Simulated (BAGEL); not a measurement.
# C4H8O (tetrahydrofuran) at HF/STO-3G (density fitting with cc-pvqz-jkfit)

What is the vertical ionisation energy of C4H8O (tetrahydrofuran) at HF/STO-3G (density fitting with cc-pvqz-jkfit)? 

Program for the calculation: BAGEL 1.2.2.

### Step 1. The system as given

C4H8O has 13 atoms, charge 0, and is taken as a singlet. SMILES: `C1CCOC1`. The coordinates come from a PBE0-D4/def2-TZVP relaxation. This is one conformer, not always the lowest.

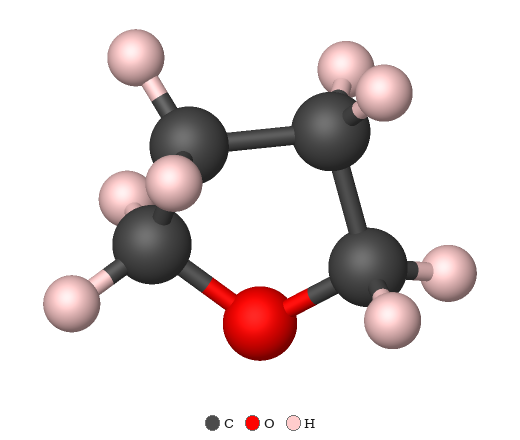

Viewed from a chosen angle; carbon dark grey, oxygen red, hydrogen pink.

### Step 2. A single-point energy at HF/STO-3G (density fitting with cc-pvqz-jkfit)

File calc.json:

```json
{ "bagel": [

{
  "title": "molecule",
  "basis": "sto-3g",
  "df_basis": "cc-pvqz-jkfit",
  "angstrom": true,
  "geometry": [
    { "atom": "C", "xyz": [   -0.782950,    0.641660,    0.343720 ] },
    { "atom": "C", "xyz": [   -0.186440,   -0.683620,    0.800510 ] },
    { "atom": "C", "xyz": [    0.532690,   -1.139000,   -0.459130 ] },
    { "atom": "O", "xyz": [    0.953930,    0.041290,   -1.126760 ] },
    { "atom": "C", "xyz": [    0.323430,    1.176090,   -0.551550 ] },
    { "atom": "H", "xyz": [   -1.026680,    1.317900,    1.164350 ] },
    { "atom": "H", "xyz": [   -1.693370,    0.467510,   -0.236840 ] },
    { "atom": "H", "xyz": [   -0.930580,   -1.402640,    1.146090 ] },
    { "atom": "H", "xyz": [    0.529740,   -0.517830,    1.610350 ] },
    { "atom": "H", "xyz": [    1.409050,   -1.759740,   -0.253660 ] },
    { "atom": "H", "xyz": [   -0.142230,   -1.707370,   -1.113280 ] },
    { "atom": "H", "xyz": [   -0.045950,    1.819240,   -1.354950 ] },
    { "atom": "H", "xyz": [    1.059360,    1.746510,    0.031140 ] }
  ]
},
{
  "title": "hf"
},
{
  "title": "print",
  "file": "orbitals.molden",
  "orbitals": true
}

]}
```

The run is started by

```sh
$ BAGEL_NUM_THREADS=1 BAGEL calc.json > calc.out
```

The program printed:

```text
* using 1 threads per process

  ===============================================================
  ===============================================================

  *** Geometry ***

  { "atom" : "C", "xyz" : [     -1.479561,      1.212562,      0.649537 ] },
  { "atom" : "C", "xyz" : [     -0.352321,     -1.291855,      1.512745 ] },
  { "atom" : "C", "xyz" : [      1.006638,     -2.152398,     -0.867630 ] },
  { "atom" : "O", "xyz" : [      1.802666,      0.078027,     -2.129268 ] },
  { "atom" : "C", "xyz" : [      0.611194,      2.222488,     -1.042278 ] },
  { "atom" : "H", "xyz" : [     -1.940144,      2.490470,      2.200303 ] },
  { "atom" : "H", "xyz" : [     -3.200006,      0.883466,     -0.447563 ] },
  { "atom" : "H", "xyz" : [     -1.758541,     -2.650605,      2.165796 ] },
  { "atom" : "H", "xyz" : [      1.001064,     -0.978557,      3.043120 ] },
  { "atom" : "H", "xyz" : [      2.662719,     -3.325427,     -0.479348 ] },
  { "atom" : "H", "xyz" : [     -0.268776,     -3.226462,     -2.103794 ] },
  { "atom" : "H", "xyz" : [     -0.086833,      3.437865,     -2.560484 ] },
  { "atom" : "H", "xyz" : [      2.001900,      3.300426,      0.058846 ] },

  Number of auxiliary basis functions:      938

  Since a DF basis is specified, we compute 2- and 3-index integrals:
    o Being stored without compression. Storage requirement is 0.008 GB

  Number of basis functions:       33
  Number of electrons      :       40

    * METHOD: MOLECULE                             1.00

  *** RHF ***

  === Nuclear Repulsion ===
   191.6720279916

      * DIIS with orbital gradients will be used.

  === RHF iteration (sto-3g) ===
      0       -228.07135820          0.01435565           0.07
      1       -228.14076901          0.00400272           0.07
      2       -228.14608796          0.00084489           0.07
      3       -228.14647437          0.00005998           0.07
      4       -228.14647681          0.00000809           0.07
      5       -228.14647686          0.00000094           0.07
      6       -228.14647686          0.00000020           0.07
      7       -228.14647686          0.00000005           0.07
      8       -228.14647686          0.00000001           0.07
      9       -228.14647686          0.00000000           0.07
    * SCF iteration converged.

    * Permanent dipole moment:
           (    0.409097,     0.017665,    -0.483296) a.u.

    * METHOD: HF                                   0.82

    * METHOD: PRINT                                0.00

  ===============================================================
```

Wall time 2 s (1 thread of Arm Neoverse V2, shared host); peak memory 0.091 GiB.

### Step 3. The doublet cation at the same level

File calc.json:

```json
{ "bagel" : [

{
  "title" : "molecule",
  "basis" : "sto-3g",
  "df_basis" : "cc-pvqz-jkfit",
  "angstrom" : true,
  "geometry" : [
    { "atom" : "C", "xyz" : [      -0.782950,       0.641660,       0.343720 ] },
    { "atom" : "C", "xyz" : [      -0.186440,      -0.683620,       0.800510 ] },
    { "atom" : "C", "xyz" : [       0.532690,      -1.139000,      -0.459130 ] },
    { "atom" : "O", "xyz" : [       0.953930,       0.041290,      -1.126760 ] },
    { "atom" : "C", "xyz" : [       0.323430,       1.176090,      -0.551550 ] },
    { "atom" : "H", "xyz" : [      -1.026680,       1.317900,       1.164350 ] },
    { "atom" : "H", "xyz" : [      -1.693370,       0.467510,      -0.236840 ] },
    { "atom" : "H", "xyz" : [      -0.930580,      -1.402640,       1.146090 ] },
    { "atom" : "H", "xyz" : [       0.529740,      -0.517830,       1.610350 ] },
    { "atom" : "H", "xyz" : [       1.409050,      -1.759740,      -0.253660 ] },
    { "atom" : "H", "xyz" : [      -0.142230,      -1.707370,      -1.113280 ] },
    { "atom" : "H", "xyz" : [      -0.045950,       1.819240,      -1.354950 ] },
    { "atom" : "H", "xyz" : [       1.059360,       1.746510,       0.031140 ] }
  ]
},

{ "title" : "uhf", "charge" : 1, "nopen" : 1 },

{ "title" : "print", "file" : "orbitals.molden", "orbitals" : true }

]}
```

The run is started by

```sh
$ BAGEL_NUM_THREADS=1 BAGEL calc.json > calc.out
```

The program printed:

```text
* using 1 threads per process

  ===============================================================
  ===============================================================

  *** Geometry ***

  { "atom" : "C", "xyz" : [     -1.479561,      1.212562,      0.649537 ] },
  { "atom" : "C", "xyz" : [     -0.352321,     -1.291855,      1.512745 ] },
  { "atom" : "C", "xyz" : [      1.006638,     -2.152398,     -0.867630 ] },
  { "atom" : "O", "xyz" : [      1.802666,      0.078027,     -2.129268 ] },
  { "atom" : "C", "xyz" : [      0.611194,      2.222488,     -1.042278 ] },
  { "atom" : "H", "xyz" : [     -1.940144,      2.490470,      2.200303 ] },
  { "atom" : "H", "xyz" : [     -3.200006,      0.883466,     -0.447563 ] },
  { "atom" : "H", "xyz" : [     -1.758541,     -2.650605,      2.165796 ] },
  { "atom" : "H", "xyz" : [      1.001064,     -0.978557,      3.043120 ] },
  { "atom" : "H", "xyz" : [      2.662719,     -3.325427,     -0.479348 ] },
  { "atom" : "H", "xyz" : [     -0.268776,     -3.226462,     -2.103794 ] },
  { "atom" : "H", "xyz" : [     -0.086833,      3.437865,     -2.560484 ] },
  { "atom" : "H", "xyz" : [      2.001900,      3.300426,      0.058846 ] },

  Number of auxiliary basis functions:      938

  Since a DF basis is specified, we compute 2- and 3-index integrals:
    o Being stored without compression. Storage requirement is 0.008 GB

  Number of basis functions:       33
  Number of electrons      :       40

    * METHOD: MOLECULE                             0.99

  *** Open-shell HF ***

  === Nuclear Repulsion ===
   191.6720279916

      * DIIS with orbital gradients will be used.

  === UHF iteration (sto-3g) ===
      0       -227.80805381          0.02842682           0.14
      1       -227.90795543          0.01015572           0.13
      2       -227.92302784          0.00440435           0.13
      3       -227.92756984          0.00235273           0.13
      4       -227.92907929          0.00041278           0.13
      5       -227.92911495          0.00011731           0.13
      6       -227.92912430          0.00002681           0.13
      7       -227.92912681          0.00001035           0.13
      8       -227.92912779          0.00000538           0.13
      9       -227.92912794          0.00000183           0.13
     10       -227.92912794          0.00000066           0.13
     11       -227.92912794          0.00000026           0.13
     12       -227.92912794          0.00000007           0.13
     13       -227.92912794          0.00000002           0.13
     14       -227.92912794          0.00000001           0.13
     15       -227.92912794          0.00000001           0.13
    * SCF iteration converged.

    * S^2 (UHF) is 0.7589

    * Permanent dipole moment:
           (   -0.283017,    -0.012237,     0.333741) a.u.

    * METHOD: UHF                                  2.27

    * METHOD: PRINT                                0.00

  ===============================================================
```

Run time: 3.6 s. Hardware: 1 thread of Arm Neoverse V2, shared host; peak memory 0.092 GiB.

### Step 4. What came out

At HF/STO-3G (density fitting with cc-pvqz-jkfit):

| quantity | value |
| --- | --- |
| singlet C4H8O: total energy | -228.14648 Eh |
| singlet C4H8O: dipole moment | 1.61 D |
| singlet C4H8O: HOMO energy | -8.62 eV |
| singlet C4H8O: LUMO energy | 14.46 eV |
| singlet C4H8O: HOMO–LUMO gap | 23.08 eV |
| doublet cation: total energy | -227.92913 Eh |
| doublet cation: ⟨S²⟩ | 0.759 |
| vertical ionisation energy (to the doublet cation) | 5.914 eV |

**Reading.** The vertical ionisation energy comes to 5.91 eV (571 kJ/mol). The negative HOMO energy of the first species, 8.62 eV, lies 2.71 eV above that difference. In a minimal basis such a difference can be off by several eV, whatever the method.
